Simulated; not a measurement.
# LiAl4O: what a guessed cell relaxes into

The task: take a trial cell of LiAl4O to zero force and stress.

Computed with an electronic-structure code (DFT PBE, scalar-relativistic, plane waves, PAW, unless a step's input says otherwise).

## (1) The starting structure

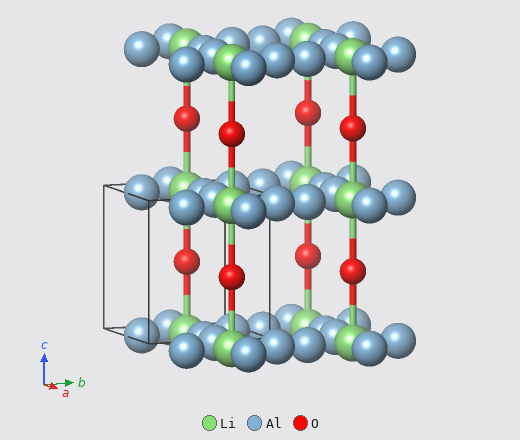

The starting structure, seen slightly off an axis (lithium green, aluminium light blue, oxygen red). 2×2×2 cells are drawn. Atoms on the faces are drawn again on the opposite ones.

Structure file:

```
CELL_PARAMETERS angstrom
3.82817 0.00000 0.00000
0.00000 3.82817 0.00000
0.00000 0.00000 4.27672
ATOMIC_POSITIONS crystal
Li 0.50000 0.50000 0.00000
Al 0.12717 0.50000 0.00000
Al 0.87283 0.50000 0.00000
Al 0.50000 0.12717 0.00000
Al 0.50000 0.87283 0.00000
O 0.50000 0.50000 0.50000
```

Recipe of the guess: random cell by space group and Wyckoff sites (P4/mmm, No. 123). Its size is a rough estimate.

## (2) A first look at the guess

Contents of input.yaml:

```yaml
crystal:
  lattice:
    - [3.82817168, 0.0, 0.0]
    - [0.0, 3.82817168, 0.0]
    - [0.0, 0.0, 4.27672459]
  atoms:
    - { symbol: Li, position: [0.5, 0.5, 0.0] }
    - { symbol: Al, position: [0.12716523, 0.5, 0.0] }
    - { symbol: Al, position: [0.87283477, 0.5, 0.0] }
    - { symbol: Al, position: [0.5, 0.12716523, 0.0] }
    - { symbol: Al, position: [0.5, 0.87283477, 0.0] }
    - { symbol: O, position: [0.5, 0.5, 0.5] }
basis:
  ecutwfc: 420
kpoints:
  mp_grid: { grid: [4, 4, 4] }
hamiltonian:
  xc: pbe
scf:
  occupations: { method: gaussian, width: 0.1 }
  lower_state_search: "off"
output:
  forces: true
  stress: true
  eigenvalues: true
```

On the command line:

```
$ dft run input.yaml --threads 1 --pin off --max-ram 2560MiB --backend cpu --events-out ev --progress --plain --runs-dir out
```

Output, shortened:

```text
[...]
SCF converged after 13 iterations
Free energy (F): -2801.750239 eV
[...]
E sigma→0 (E₀):  -2801.743607 eV
Entropy (-TS):   -0.013265 eV (-2.211 meV/atom)
Fermi energy:    9.459551 eV
[...]
--- Forces (eV/Å), atoms counted from 1 ---
  atom   1  Li     0.00000000     0.00000000     0.00000000
  atom   2  Al    85.32852284     0.00000000     0.00000000
  atom   3  Al   -85.32852284     0.00000000     0.00000000
  atom   4  Al     0.00000000    85.32852284     0.00000000
  atom   5  Al     0.00000000   -85.32852284     0.00000000
  atom   6  O      0.00000000     0.00000000     0.00000000
[...]
--- Stress (GPa, compression-positive) ---
      440.379223       0.000000       0.000000
        0.000000     440.379223       0.000000
        0.000000       0.000000      -8.688511
  P = ⅓ Tr σ = 290.6900 GPa (2906.900 kbar)
--- Band table (eV; the first three rows and the last of 18) ---
  k-point 0: bands = ["-46.4791", "-8.5205", "-1.6052", "1.8160", "3.1566", "3.1566", "6.9781", "7.5369", "7.5369", "8.9144", "11.1830", "11.2105", "11.3126", "11.8969", "11.8969", "12.4624", "12.7668"]
[...]
```

It took 3.8 s on 1 thread of Intel Xeon Platinum 8488C (Sapphire Rapids), shared host; peak memory 0.36 GiB.

The probe gives pressure 290.7 GPa, largest force 85.33 eV/Å, gap on this mesh none (metal). A guess like this is first relaxed loosely on the coarse mesh.

## (3) Spin check on a coarse mesh

input.yaml, as its differences from that of step 2:

```diff
@@ -11,3 +11,3 @@
     - { symbol: Al, position: [0.5, 0.87283477, 0.0] }
-    - { symbol: O, position: [0.5, 0.5, 0.5] }
+    - { symbol: O, position: [0.5, 0.5, 0.5], spin: 1.0 }
 basis:
@@ -25 +25,4 @@
   eigenvalues: true
+  populations: true
+magnetization:
+  spin_polarized: true
```

On the command line:

```
$ dft run input.yaml --threads 1 --pin off --max-ram 2560MiB --backend cpu --events-out ev --progress --plain --runs-dir out
```

Output, shortened:

```text
[...]
SCF converged after 19 iterations
Magnetization: -0.0000 μB (10.5000 up, 10.5000 down)
Absolute magnetization: 0.0000 μB (∫|ρ↑−ρ↓|, with the PAW one-centre terms)
Spin contamination: 0.0000 ħ² per cell (⟨S²⟩ above its minimum at these occupations)
[...]
--- Löwdin populations: 6 sites ---
  site symbol       q [e]    m [muB]
     0     Li      2.0019     0.0000
     1     Al      2.9289    -0.0000
     2     Al      2.9289    -0.0000
     3     Al      2.9289    -0.0000
     4     Al      2.9289    -0.0000
     5      O      6.6326    -0.0000
  spilling = 0.030950 (of n_electrons = 21.000000)
```

Run time: 5.1 s. Hardware: 1 thread of Intel Xeon Platinum 8488C (Sapphire Rapids), shared host; peak memory 0.36 GiB.

By site:

```tsv
atom	Löwdin electrons
Li1	2.00
Al2	2.93
Al3	2.93
Al4	2.93
Al5	2.93
O6	6.63
```

The Löwdin counts miss 0.65 of the 21 electrons, which the atomic orbitals do not span, so they are no charges.

The same cell is solved with trial moments on O. The largest site moment that stays is 0.00 μB and the cell's total 0.00 μB. The workflow keeps spin only above 0.25 μB on a site, so the next run goes without spin.

(Part 1 of 4 ends here.)
